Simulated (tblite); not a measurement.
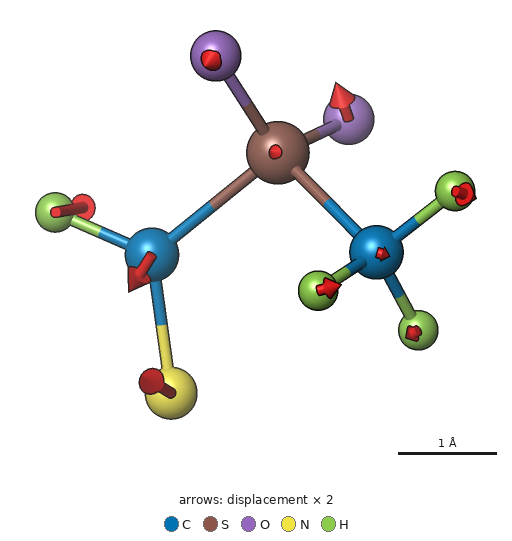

This is a relaxation of C2H4NO2S (multiplicity 2). The starting structure is drawn; red arrows show the displacements, magnified 2 times. The two geometries are superimposed by the best rigid fit.

The picture is a ball-and-stick view, seen at a tilt.

The calculation used GFN2-xTB geometry optimisation, gas phase in tblite. 

> What did the optimiser do to the structure, and how much energy did it gain?

The largest move after the best rigid fit is that of an H atom, 0.49 Å. By element the largest moves are H 0.49 Å, N 0.40 Å, C 0.25 Å, O 0.24 Å, S 0.07 Å. Among the contacts that change: C–N 1.456 → 1.180 Å, C–S 1.752 → 1.993 Å, C–S 1.766 → 1.823 Å, C–H 1.099 → 1.078 Å. Among the angles between lasting bonds that change: N–C–H 119.2° → 142.1°, S–C–H 118.6° → 102.2°, S–C–N 122.2° → 115.7°. Among other motions, groups turn about C–S by about 30°. The energy falls by 45.2 kcal/mol in 49 geometry steps. Cost: 0.2 s on 1 thread of INTEL(R) XEON(R) PLATINUM 8581C CPU @ 2.10GHz, with other jobs on the host.

Hardware: one thread of Intel Xeon Platinum 8581C. The machine was shared with other jobs.
